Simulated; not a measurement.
# Ag(100) / 4.5 Å vacuum / Ag(100): how long must the leads be?

A convergence test of lead length for Ag(100) / 4.5 Å vacuum / Ag(100).

Program: an electronic-structure code. Level of theory: plane-wave DFT, PBE, PAW files; density and current solved under bias between two reservoirs (Landauer), atoms on ideal sites. Results are calculated unless marked as measured.

### Step 1. The starting structure

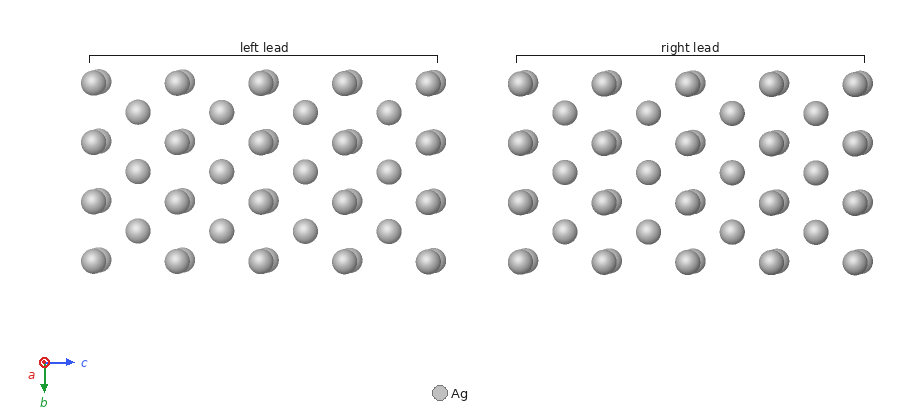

The cell as given, from the side, with the c axis across the page (silver light grey). 1×3×1 cells are drawn. Some periodic images of atoms are drawn too.

The cell holds 18 atoms: 18 Ag. Its edges and angles: a = 2.889 Å, b = 2.889 Å, c = 51.190 Å, α = 90.0°, β = 90.0°, γ = 90.0°. It derives from Ag. Regions: left lead, 9 atoms (9 Ag); right lead, 9 atoms (9 Ag). Vacuum lies along c.

### Step 2. Leads of 16.3 Å

The density is solved on a 7×7 mesh with one point along the slab's normal, since vacuum closes the cell; the transmission takes a finer 14×14 mesh, because tunnelling weighs small parts of the zone. The current is taken at 300 K, and the energy step of 0.036 eV resolves that Fermi function; the density is filled with the wider smearing of 0.1 eV, which the coarser mesh needs. The outer part of each lead acts as a reservoir. Here each lead spans 16.3 Å between its outer planes; longer leads screen the junction better and cost more bands and plane waves.

Input file input.yaml:

```yaml
crystal:
  lattice:
    - [2.8893797293, 0.0, 0.0]
    - [0.0, 2.8893797293, 0.0]
    - [0.0, 0.0, 51.1896]
  atoms:
    - { symbol: Ag, position: [0.0, 0.0, 0.1367465266] }
    - { symbol: Ag, position: [0.5, 0.5, 0.1766589307] }
    - { symbol: Ag, position: [0.0, 0.0, 0.2165713348] }
    - { symbol: Ag, position: [0.5, 0.5, 0.2564837389] }
    - { symbol: Ag, position: [0.0, 0.0, 0.296396143] }
    - { symbol: Ag, position: [0.5, 0.5, 0.336308547] }
    - { symbol: Ag, position: [0.0, 0.0, 0.3762209511] }
    - { symbol: Ag, position: [0.5, 0.5, 0.4161333552] }
    - { symbol: Ag, position: [0.0, 0.0, 0.4560457593] }
    - { symbol: Ag, position: [0.0, 0.0, 0.5439542407] }
    - { symbol: Ag, position: [0.5, 0.5, 0.5838666448] }
    - { symbol: Ag, position: [0.0, 0.0, 0.6237790489] }
    - { symbol: Ag, position: [0.5, 0.5, 0.663691453] }
    - { symbol: Ag, position: [0.0, 0.0, 0.703603857] }
    - { symbol: Ag, position: [0.5, 0.5, 0.7435162611] }
    - { symbol: Ag, position: [0.0, 0.0, 0.7834286652] }
    - { symbol: Ag, position: [0.5, 0.5, 0.8233410693] }
    - { symbol: Ag, position: [0.0, 0.0, 0.8632534734] }
kpoints:
  mp_grid: { grid: [7, 7, 1] }
hamiltonian:
  xc: pbe
scf:
  occupations: { method: fermi_dirac, width: 0.1 }
  max_iter: 80
output:
  current_voltage:
    leads: [[3, 5], [12, 14]]
    bias: [0.5]
    kmesh: [14, 14]
    de: 0.036
    electrode_ends: [8, 9]
  write_potential: true
  write_density: true
  volumetric_format: npy
```

Run with:

```
$ dft run input.yaml --threads 4 --pin off --max-ram 15360MiB --backend cpu --events-out ev --progress --plain --runs-dir out
```

Numbers of over 12 decimals in the logs are rounded to 6 here.

Log:

```text
Engine: dft, x86_64-unknown-linux-gnu
Pseudopotentials: kind: paw
Pseudopotential: Ag, paw, valence charge 19, recommended cutoff 420 eV (normal), Ag.paw
Functional definition: PBE
  parameter kappa = 0.804
  parameter beta = 0.066725
  exchange = pbe_x(kappa = kappa, mu = beta*pi^2/3)
  correlation = pbe_c(beta = beta)
Crystal: 18 atoms, lattice volume = 427.357 Å³
Basis set: ecut = 420 eV, 8287 PW (Γ)
Bands: 206, of which v1, the nominal top of the filled ones, is band 171 counted from 1 (170 counted from 0)
Symmetry: 16 space group operations
Space group: P4/mmm (ITA 123), of the structure as read, at distance tolerance 7.5e-5 Å
k-points: 10 of 49
Non-local potential: Ag, projectors of the file, l = 0: 3, l = 1: 2, l = 2: 2, l = 3: 1
PAW form: soft (Blöchl's): semilocal exchange-correlation on the pseudo side does not see the compensation charge
PAW one-centre angular grid: Ag, 590 points (default); XC on 64 Gauss nodes
Initial density: superposition of atomic densities (neutral atoms: chi_scale 0, normalization atom), corrected by the library's trained network
Initial wavefunctions: pseudopotential atomic-orbital guess
Functional: x = pbe(κ = 0.804, μ = 0.219515), c = pbe(β = 0.066725)
SCF iter   1: F=—  HF=-136628.503154 eV  |F-HF|=—  |Δ(HF+E_count)|=         —  Δρ=1.83e-3  dr2=9.41e-1  ethr=1.77e-3  ⟨swp⟩=5.7  Hψ=7129  notcnv=0  defer=165
preconditioner: auto → LDOS  [metal: Δε(μ)=0.116 eV  Ē_g=10.137 eV  σ=0.100 eV  W_gap=0.27  n_scr=142 (ndim 8)  ℏωp=25.3 eV  f_vac=0.258  D(μ)=2.95/eV (n_scr^D=18)  β→1.0]
SCF iter   2: F=—  HF=-136628.488841 eV  |F-HF|=—  |Δ(HF+E_count)|=   1.43e-2  Δρ=1.35e-3  dr2=1.79e-1  ethr=2.75e-4  ⟨swp⟩=1.8  Hψ=2553  notcnv=0  defer=174
SCF iter   3: F=—  HF=-136628.481237 eV  |F-HF|=—  |Δ(HF+E_count)|=   7.60e-3  Δρ=4.20e-4  dr2=1.01e-3  ethr=5.23e-5  ⟨swp⟩=1.5  Hψ=1961  notcnv=0  defer=174
SCF iter   4: F=—  HF=-136628.481202 eV  |F-HF|=—  |Δ(HF+E_count)|=   3.49e-5  Δρ=1.04e-4  dr2=8.61e-5  ethr=2.96e-7  ⟨swp⟩=2.5  Hψ=2999  notcnv=0  defer=174
SCF iter   5: F=—  HF=-136628.480740 eV  |F-HF|=—  |Δ(HF+E_count)|=   4.62e-4  Δρ=4.81e-5  dr2=9.84e-6  ethr=2.52e-8  ⟨swp⟩=2.2  Hψ=3086  notcnv=0  defer=173
SCF iter   6: F=—  HF=-136628.480742 eV  |F-HF|=—  |Δ(HF+E_count)|=   2.21e-6  Δρ=1.98e-5  dr2=1.92e-6  ethr=2.88e-9  ⟨swp⟩=2.7  Hψ=3530  notcnv=0  defer=175
SCF iter   7: F=—  HF=-136628.480742 eV  |F-HF|=—  |Δ(HF+E_count)|=   1.84e-7  Δρ=4.68e-6  dr2=1.93e-7  ethr=5.60e-10  ⟨swp⟩=2.0  Hψ=2976  notcnv=0  defer=175
SCF iter   8: F=-136628.480742 eV  HF=-136628.480742 eV  |F-HF|=1.14e-9  |Δ(HF+E_count)|=   4.88e-8  Δρ=1.29e-6  dr2=1.55e-8  ethr=2.92e-11  ⟨swp⟩=12.6  Hψ=8676  notcnv=0
SCF 1 converged in 8 iterations: F = -136628.480742 eV  dr2 = 1.55e-8
  greatest PAW one-centre occupation: 1.000 electrons in one spin orbital (limit 2), on the Ag atom at site 14 (counted from 0), in its partial waves of l = 0
bias +0 V, iteration  1: dr2 2.75e-2 eV, mean Fermi level 11.2893 eV
bias +0 V, iteration  2: dr2 1.53e-2 eV, mean Fermi level 11.2831 eV
bias +0 V, iteration  3: dr2 6.59e-4 eV, mean Fermi level 11.2869 eV
bias +0 V, iteration  4: dr2 2.55e-5 eV, mean Fermi level 11.2884 eV
bias +0 V, iteration  5: dr2 2.08e-6 eV, mean Fermi level 11.2888 eV
bias +0 V, iteration  6: dr2 9.19e-8 eV, mean Fermi level 11.2888 eV
bias +0.5 V, iteration  1: dr2 1.12e1 eV, mean Fermi level 11.2834 eV
bias +0.5 V, iteration  2: dr2 4.47e-1 eV, mean Fermi level 11.2857 eV
bias +0.5 V, iteration  3: dr2 2.30e-2 eV, mean Fermi level 11.2854 eV
bias +0.5 V, iteration  4: dr2 9.90e-4 eV, mean Fermi level 11.2854 eV
bias +0.5 V, iteration  5: dr2 8.52e-5 eV, mean Fermi level 11.2851 eV
bias +0.5 V, iteration  6: dr2 2.80e-5 eV, mean Fermi level 11.2852 eV
bias +0.5 V, iteration  7: dr2 3.01e-6 eV, mean Fermi level 11.2851 eV
bias +0.5 V, iteration  8: dr2 5.00e-7 eV, mean Fermi level 11.2852 eV
bias +0.5 V, iteration  9: dr2 2.30e-8 eV, mean Fermi level 11.2851 eV
transmission: 101 of 972 steps passed
transmission: 201 of 972 steps passed
[...]
transmission: 972 of 972 steps passed
WARN: The output density's exchange-correlation potential varies sharply where the density is thin. Do not read a vacuum level from v_tot or v_xc, or from such a field of the output density. On a cell that repeats whose density bears no net charge and no dipole along the vacuum's axis use v_es (v_loc + v_h of the components); under efield.dipole_correction with no amplitude use v_es + v_field, which holds any externa [...]
SCF converged after 8 iterations
Free energy (F): -136628.480742 eV
Harris-Foulkes:  -136628.480742 eV  (|F-HF|=1.14e-9)
Internal energy: -136628.371940 eV  (E = F + TS)
E sigma→0 (E₀):  -136628.426341 eV
Entropy (-TS):   -0.108803 eV (-6.045 meV/atom)
Fermi energy:    11.279451 eV
--- Per-component energies (eV) ---
  E_band       = -6272.694044
  E_kinetic    = 9494.432362
  E_local      = -538192.537127  (includes V_loc(G=0)·N_el)
  E_nonlocal   = 1440.913253
  E_hartree    = 266311.002144
  E_xc         = -3326.971558
  E_vxc        = -4227.096210  (∫ρ·V_xc dr)
  E_paw        = -70237.951619  (= ΣΔE_a)
  E_vpaw       = -7410.418137  (= ΣTr[D̂ρ^β])
  E_aug_tail   = 0.005880  (compensation charges beyond the density's cutoff)
  E_ewald      = 197882.734724
  E_smearing   = -0.108803  (= −TS)
  E_closure    = -0.000000  (closes the sum)
  Σ components = -136628.480742   (vs F -136628.480742, Δ=0.00e0)
--- Band table (eV; the first three rows and the last of 10) ---
  k-point 0: bands = [... 167 lower, 8.3795, 8.4114, 8.4760, 8.4760, 8.4767, 8.4767, 8.5418, 9.5745, ... 31 higher]
  k-point 1: bands = [... 167 lower, 8.4356, 8.4359, 8.4362, 8.4430, 8.4437, 9.1976, 9.3465, 10.3286, ... 31 higher]
  k-point 2: bands = [... 167 lower, 8.3579, 8.3738, 8.3745, 9.2397, 9.3425, 10.3921, 10.5537, 11.6738, ... 31 higher]
  k-point 9: bands = [... 167 lower, 13.3586, 13.6156, 13.6203, 14.2410, 14.2684, 14.2861, 14.2989, 15.1442, ... 31 higher]
--- Current–voltage curve ---
  leads      : [3, 5] from 7.00 to 23.34 and [12, 14] from 27.84 to 44.19 Å, reservoirs outside 17.34 and 33.84
  electrodes : end at 23.34 and 27.84 Å
  density    : 224 bands, filled at a thermal energy of 1.000e-1 eV; current at 300 K
  bias (V)   current (A)   every other point   every other energy   edges, levels   drop (V)   electrons moved   misfit (meV)   iterations
        +0      0.0000e0            0.0000e0             0.0000e0        0.0000e0     +0.000            0.00e0          914.3   6
      +0.5     5.8170e-6           5.8663e-6            5.8178e-6      1.2038e-10     +0.428           9.30e-3          925.2   9
  At 0 V the conductance is 1.1598e-5 S, 1.3892e14 S/m².
```

The job ended after 2.1 min (4 threads of Intel Xeon Platinum 8488C (Sapphire Rapids), shared host; peak memory 2.9 GiB; 7.6 min of CPU time).

Reading the cycles: dr2 is the Hartree energy of the density residual (eV), the measure of convergence; HF is the Harris–Foulkes estimate of the energy, which meets the free energy F at convergence.

The run finished; it serves as a test, and its numbers are not taken as the result.

### Step 3. Leads of 22.5 Å

System of this step: Ag(100) / 4.5 Å vacuum / Ag(100). The cell holds 24 atoms: 24 Ag. Cell: a = 2.889 Å, b = 2.889 Å, c = 63.448 Å, α = 90.0°, β = 90.0°, γ = 90.0°. It derives from Ag. Regions: left lead, 12 atoms (12 Ag); right lead, 12 atoms (12 Ag). Vacuum lies along c.

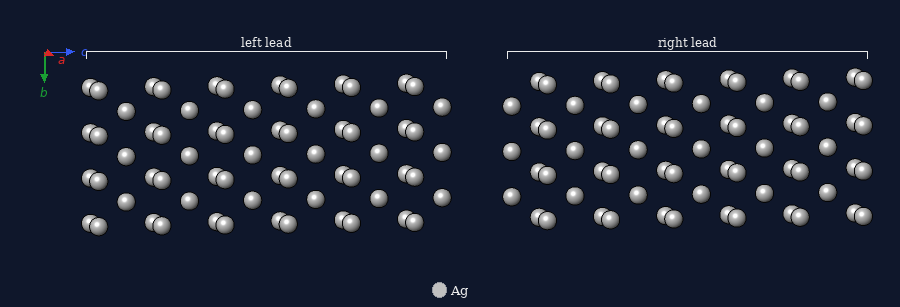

The cell of this step (silver light grey). 1×3×1 cells are drawn. Some periodic images of atoms are drawn too.

Input file input.yaml:

```yaml
crystal:
  lattice:
    - [2.8893797293, 0.0, 0.0]
    - [0.0, 2.8893797293, 0.0]
    - [0.0, 0.0, 63.4482]
  atoms:
    - { symbol: Ag, position: [0.0, 0.0, 0.1103262189] }
    - { symbol: Ag, position: [0.5, 0.5, 0.14252729] }
    - { symbol: Ag, position: [0.0, 0.0, 0.1747283611] }
    - { symbol: Ag, position: [0.5, 0.5, 0.2069294322] }
    - { symbol: Ag, position: [0.0, 0.0, 0.2391305033] }
    - { symbol: Ag, position: [0.5, 0.5, 0.2713315744] }
    - { symbol: Ag, position: [0.0, 0.0, 0.3035326455] }
    - { symbol: Ag, position: [0.5, 0.5, 0.3357337166] }
    - { symbol: Ag, position: [0.0, 0.0, 0.3679347877] }
    - { symbol: Ag, position: [0.5, 0.5, 0.4001358589] }
    - { symbol: Ag, position: [0.0, 0.0, 0.43233693] }
    - { symbol: Ag, position: [0.5, 0.5, 0.4645380011] }
    - { symbol: Ag, position: [0.5, 0.5, 0.5354619989] }
    - { symbol: Ag, position: [0.0, 0.0, 0.56766307] }
    - { symbol: Ag, position: [0.5, 0.5, 0.5998641411] }
    - { symbol: Ag, position: [0.0, 0.0, 0.6320652123] }
    - { symbol: Ag, position: [0.5, 0.5, 0.6642662834] }
    - { symbol: Ag, position: [0.0, 0.0, 0.6964673545] }
    - { symbol: Ag, position: [0.5, 0.5, 0.7286684256] }
    - { symbol: Ag, position: [0.0, 0.0, 0.7608694967] }
    - { symbol: Ag, position: [0.5, 0.5, 0.7930705678] }
    - { symbol: Ag, position: [0.0, 0.0, 0.8252716389] }
    - { symbol: Ag, position: [0.5, 0.5, 0.85747271] }
    - { symbol: Ag, position: [0.0, 0.0, 0.8896737811] }
kpoints:
  mp_grid: { grid: [7, 7, 1] }
hamiltonian:
  xc: pbe
scf:
  occupations: { method: fermi_dirac, width: 0.1 }
  max_iter: 80
output:
  current_voltage:
    leads: [[5, 7], [17, 19]]
    bias: [0.5]
    kmesh: [14, 14]
    de: 0.036
    electrode_ends: [11, 12]
  write_potential: true
  write_density: true
  volumetric_format: npy
```

Log:

```text
[...]
Crystal: 24 atoms, lattice volume = 529.698 Å³
Basis set: ecut = 420 eV, 10289 PW (Γ)
Bands: 274, of which v1, the nominal top of the filled ones, is band 228 counted from 1 (227 counted from 0)
Symmetry: 16 space group operations
[...]
k-points: 10 of 49
[...]
SCF iter   1: F=—  HF=-182171.883186 eV  |F-HF|=—  |Δ(HF+E_count)|=         —  Δρ=1.80e-3  dr2=1.69e0  ethr=1.77e-3  ⟨swp⟩=5.2  Hψ=8856  notcnv=0  defer=236
[...]
SCF iter   8: F=-182171.841513 eV  HF=-182171.841513 eV  |F-HF|=2.61e-8  |Δ(HF+E_count)|=   5.13e-8  Δρ=1.10e-6  dr2=3.68e-8  ethr=2.19e-11  ⟨swp⟩=4.0  Hψ=6101  notcnv=0
SCF 1 converged in 8 iterations: F = -182171.841513 eV  dr2 = 3.68e-8
[...]
bias +0 V, iteration  1: dr2 5.83e-2 eV, mean Fermi level 12.4716 eV
bias +0 V, iteration  2: dr2 7.12e-3 eV, mean Fermi level 12.4667 eV
bias +0 V, iteration  3: dr2 3.41e-4 eV, mean Fermi level 12.4689 eV
bias +0 V, iteration  4: dr2 4.01e-5 eV, mean Fermi level 12.4698 eV
bias +0 V, iteration  5: dr2 2.35e-6 eV, mean Fermi level 12.4702 eV
bias +0 V, iteration  6: dr2 2.27e-7 eV, mean Fermi level 12.4704 eV
bias +0 V, iteration  7: dr2 3.31e-8 eV, mean Fermi level 12.4705 eV
bias +0.5 V, iteration  1: dr2 2.51e1 eV, mean Fermi level 12.4861 eV
bias +0.5 V, iteration  2: dr2 4.76e0 eV, mean Fermi level 12.4731 eV
bias +0.5 V, iteration  3: dr2 1.42e-3 eV, mean Fermi level 12.4712 eV
bias +0.5 V, iteration  4: dr2 3.75e-4 eV, mean Fermi level 12.4704 eV
bias +0.5 V, iteration  5: dr2 1.73e-5 eV, mean Fermi level 12.4707 eV
bias +0.5 V, iteration  6: dr2 2.91e-6 eV, mean Fermi level 12.4707 eV
bias +0.5 V, iteration  7: dr2 1.59e-7 eV, mean Fermi level 12.4707 eV
bias +0.5 V, iteration  8: dr2 1.86e-8 eV, mean Fermi level 12.4707 eV
transmission: 116 of 1152 steps passed
transmission: 236 of 1152 steps passed
[...]
transmission: 1152 of 1152 steps passed
[...]
SCF converged after 8 iterations
Free energy (F): -182171.841513 eV
[...]
Internal energy: -182171.663173 eV  (E = F + TS)
E sigma→0 (E₀):  -182171.752343 eV
Entropy (-TS):   -0.178340 eV (-7.431 meV/atom)
Fermi energy:    12.457498 eV
[...]
--- Band table (eV; the first three rows and the last of 10) ---
  k-point 0: bands = [... 224 lower, 9.6140, 9.6140, 9.6660, 9.6660, 9.6665, 9.6665, 9.7317, 9.8390, ... 42 higher]
  k-point 1: bands = [... 224 lower, 9.6276, 9.6277, 9.6339, 9.6348, 9.8053, 9.8936, 10.5471, 10.6700, ... 42 higher]
  k-point 2: bands = [... 224 lower, 9.5610, 9.5621, 10.0327, 10.1000, 10.8580, 10.9527, 11.7891, 11.9240, ... 42 higher]
  k-point 9: bands = [... 224 lower, 14.7050, 14.7072, 15.1220, 15.1303, 15.3039, 15.3453, 15.7164, 15.7341, ... 42 higher]
--- Current–voltage curve ---
[...]
electrodes : end at 29.47 and 33.97 Å
  density    : 286 bands, filled at a thermal energy of 1.000e-1 eV; current at 300 K
[...]
At 0 V the conductance is 1.1746e-5 S, 1.4070e14 S/m².
```

It took 3 min on 4 threads; peak memory 4.2 GiB.

Numbers from this step:

```yaml
free_energy: -182171.8415 eV
energy_at_zero_smearing: -182171.7523 eV
fermi_energy: 12.46 eV
conductance_at_0_v: 1.41e14 S/m²
conductance_at_0_v_per_cell: 0.1516 G₀
current_at_0p5_v: 5.86e-6 A
voltage_drop_at_0p5_v: 0.4323 V
cell_area: 8.349 Å²
i_v_at_the_lowest_positive_bias_per_cell: 0.1511 G₀
```

Cell area 8.349 Å². Table of current through one cell, I by bias:

| bias (V) | current through one cell, I (μA) |
| --- | --- |
| 0.000 | 0 |
| 0.500 | 5.86 |

Curves for up to five of the biases; the window between the two Fermi levels is ±V/2. Table of transmission per spin, zone mean by energy, zero at the mean Fermi level; read off at these points:

| energy (eV) | 0 V | 0.5 V |
| --- | --- | --- |
| -0.540 | - | 0.111 |
| -0.468 | - | 0.116 |
| -0.396 | - | 0.121 |
| -0.360 | - | 0.122 |
| -0.288 | 0.128 | 0.128 |
| -0.216 | 0.134 | 0.134 |
| -0.144 | 0.139 | 0.140 |
| -0.108 | 0.142 | 0.142 |
| -0.036 | 0.148 | 0.146 |
| 0.000 | 0.152 | 0.150 |
| 0.036 | 0.155 | 0.154 |
| 0.108 | 0.162 | 0.160 |
| 0.144 | 0.162 | 0.163 |
| 0.216 | 0.169 | 0.170 |
| 0.288 | 0.176 | 0.178 |
| 0.360 | - | 0.181 |
| 0.396 | - | 0.184 |
| 0.468 | - | 0.194 |
| 0.540 | - | 0.202 |

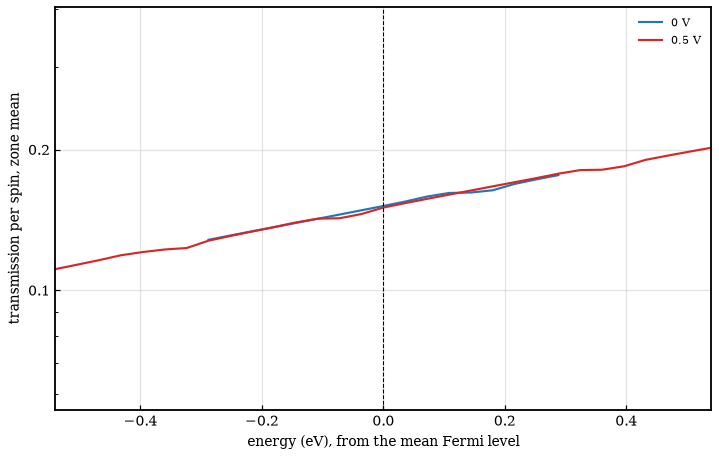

Transmission per spin, zone mean, plotted against energy.

Table of open channels of the leads at 0 V, zone mean by energy, zero at the Fermi level:

| energy (eV) | channels left | channels right |
| --- | --- | --- |
| -0.288 | 0.923 | 0.923 |
| -0.252 | 0.923 | 0.923 |
| -0.216 | 0.923 | 0.923 |
| -0.180 | 0.923 | 0.923 |
| -0.144 | 0.883 | 0.883 |
| -0.108 | 0.883 | 0.883 |
| -0.072 | 0.883 | 0.883 |
| -0.036 | 0.923 | 0.923 |
| 0.000 | 0.923 | 0.923 |
| 0.036 | 0.923 | 0.923 |
| 0.072 | 0.923 | 0.923 |
| 0.108 | 0.923 | 0.923 |
| 0.144 | 0.883 | 0.883 |
| 0.180 | 0.883 | 0.883 |
| 0.216 | 0.923 | 0.923 |
| 0.252 | 0.923 | 0.923 |
| 0.288 | 0.923 | 0.923 |

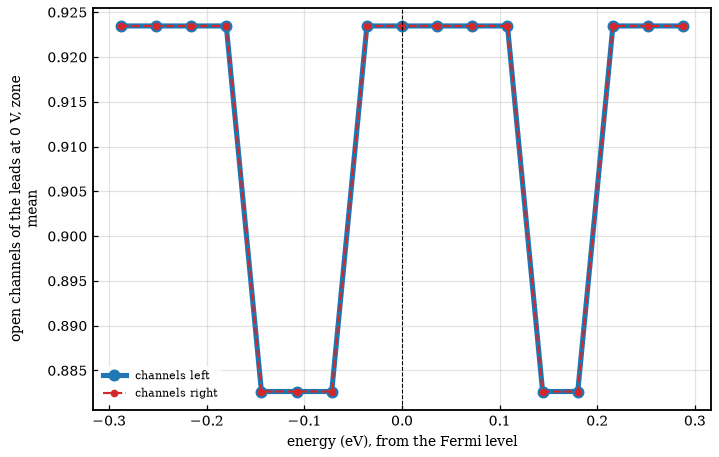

Open channels of the leads at 0 V, zone mean against energy.

Hartree potential energy less that at 0 V, planar mean, 0.5 V against z:

| z (Å) | Hartree potential energy less that at 0 V, planar mean, 0.5 V (eV) |
| --- | --- |
| 0.0 | 0.00195 |
| 2.5 | 0.117 |
| 5.0 | 0.225 |
| 7.5 | 0.248 |
| 10.0 | 0.244 |
| 12.5 | 0.236 |
| 15.0 | 0.228 |
| 17.5 | 0.222 |
| 20.0 | 0.220 |
| 22.5 | 0.213 |
| 25.0 | 0.218 |
| 27.5 | 0.216 |
| 30.0 | 0.219 |
| 32.5 | -0.143 |
| 35.0 | -0.212 |
| 37.5 | -0.218 |
| 40.0 | -0.214 |
| 42.5 | -0.218 |
| 45.0 | -0.216 |
| 47.5 | -0.225 |
| 50.0 | -0.236 |
| 52.5 | -0.245 |
| 55.0 | -0.248 |
| 57.5 | -0.249 |
| 60.0 | -0.157 |
| 62.5 | -0.0417 |

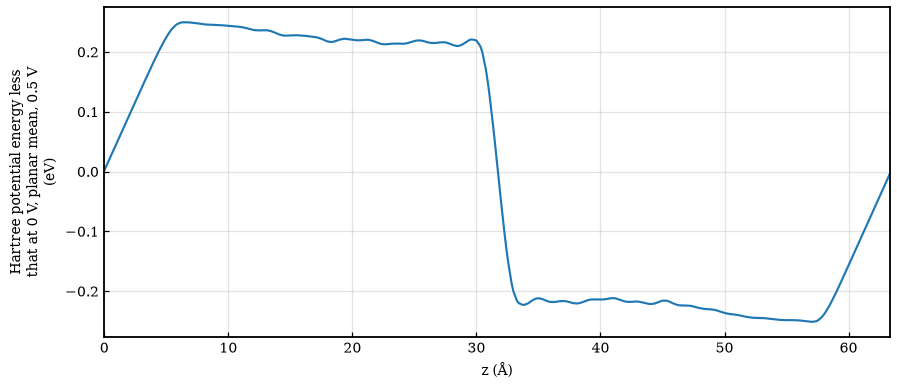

Hartree potential energy less that at 0 V, planar mean, 0.5 V, plotted against z.

The biased cycles converged, and the potential of a lead differs from one period to the next by at most 88 meV, more than the few hundredths of an eV wanted.

[end of part 1 of 2]

[Logs are printed without paths, hosts, clocks, repeated set-up lines and the standing remarks that a program may print on its own settings, such as how far it seeks lower states.]

[Hosts, paths, dates, database ids (printed as entryN), source tags and the programs' standing remarks are cut or masked in the printed files.]
